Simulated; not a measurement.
# AlCl2FH2: the cost of one run

All numbers below are computed with an electronic-structure code (RKS PBE-D4/def2-SVP).

### 1 The system as given

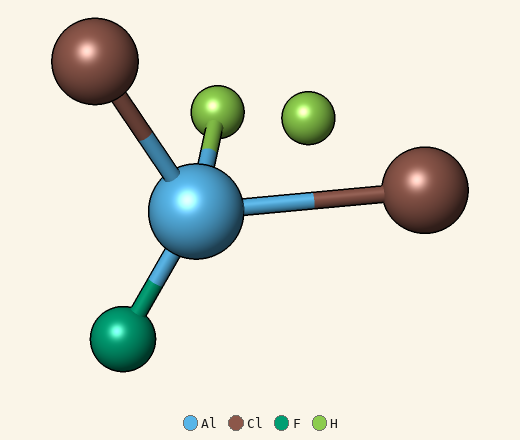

Start, viewed from a chosen angle; aluminium blue, chlorine brown, fluorine teal, hydrogen green.

Structure file:

```xyz
6

Al    0.0000    0.0000    0.0000
Cl    0.0000    0.0000    2.5800
Cl    1.9312    0.0000   -1.1150
F    -1.4635    0.0000   -0.8450
H     0.3912   -1.7212    0.5865
H     0.3333   -1.4663    1.5585
```

### 2 Pulling towards end A

Springs on the bonds that form and break draw the guess towards this end; the thresholds are loose.

The input, input.yaml:

```yaml
crystal:
  periodic: [false, false, false]
  atoms:
    - { symbol: Al, position_ang: [0.0, 0.0, 0.0] }
    - { symbol: Cl, position_ang: [0.0, 0.0, 2.58] }
    - { symbol: Cl, position_ang: [1.9312, 0.0, -1.115] }
    - { symbol: F, position_ang: [-1.4635, 0.0, -0.845] }
    - { symbol: H, position_ang: [0.3912, -1.7212, 0.5865] }
    - { symbol: H, position_ang: [0.3333, -1.4663, 1.5585] }
basis:
  gaussian: { orbitals: def2-SVP }
hamiltonian:
  xc: pbe
  dispersion: d4
relax:
  f_tol: 0.15
  max_steps: 25
  restrain:
    - { distance: [0, 4], at: 2.76, k: 30.0 }
    - { distance: [5, 1], at: 2.57, k: 30.0 }
    - { distance: [0, 1], at: 2.23, k: 30.0 }
    - { distance: [5, 4], at: 0.66, k: 30.0 }
```

The run is started by

```sh
> dft run input.yaml --threads 1 --pin off --max-ram 2048MiB --backend cpu --events-out ev --progress --plain --runs-dir out
```

What time and memory should one allow on 1 thread of Arm Neoverse V2, shared host?

About 20 s, with a peak of 0.14 GiB.
